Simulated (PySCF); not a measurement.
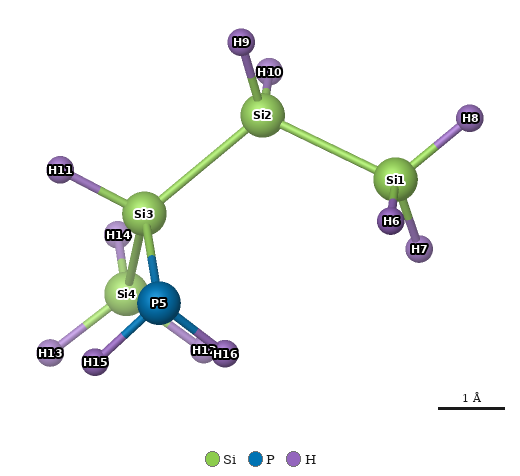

*The structure as given in the input (ball-and-stick view, seen at a tilt; atoms are numbered from 1 in the order of the input).*

Bond lengths as drawn: H–P 1.38 Å, H–Si 1.46 to 1.48 Å, P–Si 2.25 Å and Si–Si 2.32 to 2.34 Å.

# Excited-state calculation, with input and output: Si4PH11

System: Si4PH11.
Method: TDDFT BP86/def2-SVPD, vertical, gas phase, core orbitals frozen in the response (PySCF 2.14.0).

The run did not end well. The geometry comes from this level: GFN2-xTB.

## The input
```
{"job": {"kind": "uv", "xc": "BP86", "basis": "def2-SVPD", "nstates": 12, "ntriplets": 0, "tda": false, "scf": {"max_cycle": 2}, "max_iter": 2}, "charge": 0, "multiplicity": 1}
Si    -2.768134    -0.233994    -0.219814
Si    -1.110690    -0.158784     1.400835
Si     0.997413     0.495241     0.612839
Si     2.367564    -1.114823    -0.385873
P      0.581364     2.211894    -0.788454
H     -2.991273     1.080502    -0.823036
H     -2.380011    -1.139073    -1.307903
H     -4.064023    -0.705068     0.270840
H     -1.527481     0.685405     2.531582
H     -0.924572    -1.479687     2.026665
H      1.769687     1.188109     1.667508
H      1.717858    -1.680539    -1.574050
H      3.673939    -0.620530    -0.833449
H      2.619962    -2.223045     0.536332
H      1.862990     2.290350    -1.289521
H      0.167809     1.412988    -1.835911
```

The first line tells a small driver script what to run in PySCF; the rest is the geometry in Å.

Hardware: 1 CPU thread, shared host.

Command:
```bash
OMP_NUM_THREADS=1 python <driver script> task.json out
```

## Log
```
final grid: 118728 points
cycle   1  E = -1505.5859359102  dE = -1.585e-01  |g| = 2.244e-01  |ddm| = 4.710e+00
cycle   2  E = -1505.5898444782  dE = -3.909e-03  |g| = 1.907e-01  |ddm| = 9.390e-01
SCF not converged, last energy = -1505.5898444782
```

## Outcome

```tsv
quantity	value
outcome	not converged
total energy	−1505.589844 hartree
HOMO	−5.75 eV
LUMO	−1.59 eV
dipole moment	0.90 D
wall time	7.5 s
peak memory	0.81 GiB
```

## Diagnosis

Some settings of this run were drawn to be unusual or wrong. The run did not converge. At least one of its steps failed, so the values that rest on that step are not results.

Hardware used: one thread of Arm Neoverse V1. The machine was shared with other jobs.
